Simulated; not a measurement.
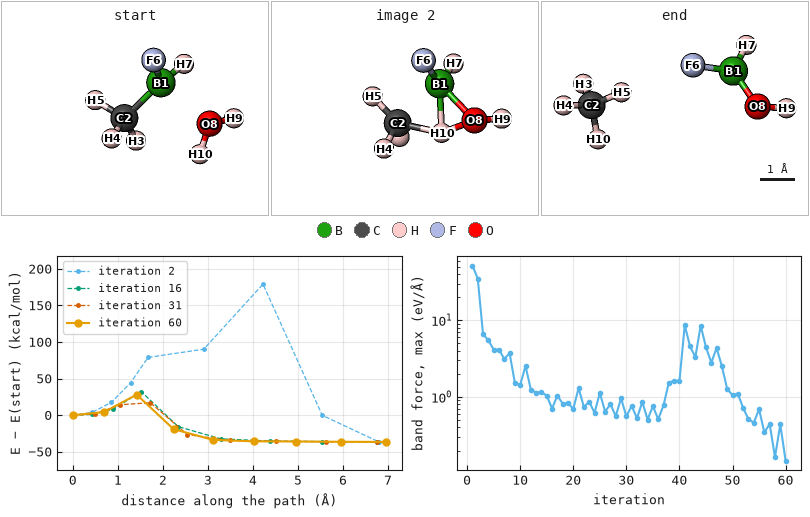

NEB run on CH$_{6}$BFO. Images are numbered from 0 (start) to 8 (end). The plot follows the band through its iterations. Style: ball-and-stick. Shown at a tilt.

Theory: RKS B3LYP/6-31G* in the program. Settings: 7 movable images; climbing image; force threshold 0.05 eV/Å; iteration limit 60; optimiser L-BFGS; largest step 0.5 Å; starting path through a guess of the saddle point.

Did the band converge, and can the barrier be trusted?

Answer. The result isn't final. The band hadn't converged when the run stopped after 60 iterations. The largest component of the band force went from 52 to 0.15 eV/Å. The barrier read from it is provisional, though the highest image hardly moved in the last two iterations. The step length is far from the usual. The first iteration put the highest image at 328.3 kcal/mol. The highest point, image 2, lies 28.1 kcal/mol above the start and 64.7 kcal/mol above the end; the end is at −36.6 kcal/mol relative to the start.

The run took 13 min on 1 thread of Arm Neoverse V2 (shared host), peak memory 0.14 GiB.
